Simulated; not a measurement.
# Neighbours in Si₇Ge, shell by shell

Si₇Ge (space group P4̄3m, No. 215), with a = 5.425 Å. Cell and atoms were relaxed with LDA.

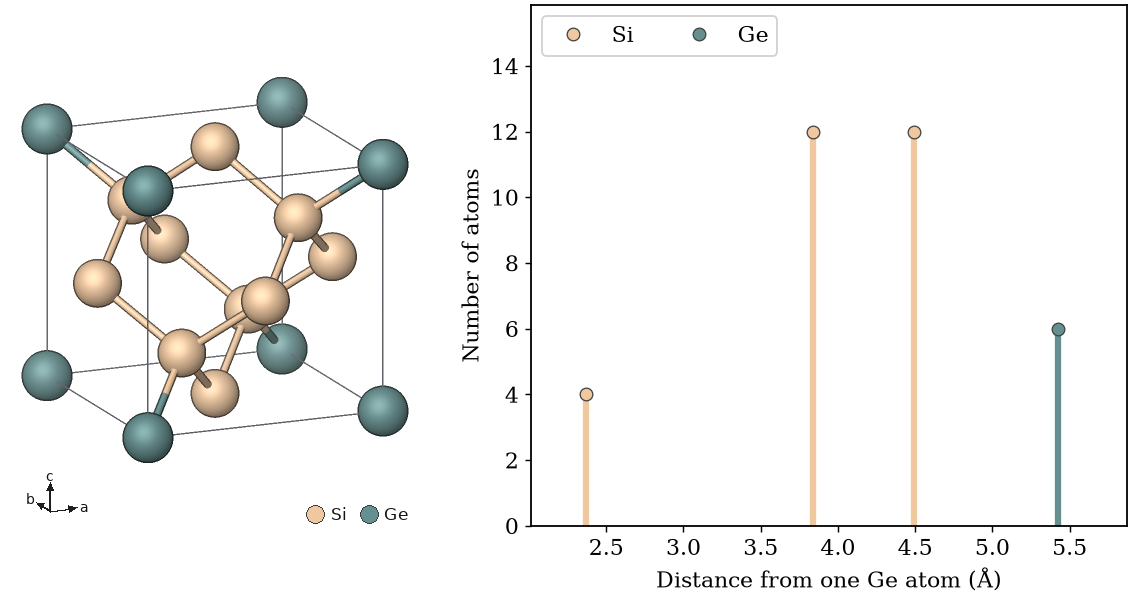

Counting outward from one Ge, the atoms come in shells: 4 Si at 2.37 Å, 12 Si at 3.84 Å, 12 Si at 4.49 Å and 6 Ge at 5.42 Å. These are the distances at which a pair distribution function of the crystal peaks. The nearest other Ge atoms lie 5.42 Å away, 2.29 times as far as the first shell.

```
distance (Å)  element  atoms
       2.372       Si      4
       3.836       Si     12
       4.494       Si     12
       5.425       Ge      6
```

This arrangement was built for the calculation; it isn't taken from a measured crystal.

Measured cost: 12 s on 4 threads of Arm Neoverse V2, shared host (cell relaxation, LDA, Si7Ge, 8 atoms, k-mesh 6×6×6, cutoff 420 eV).
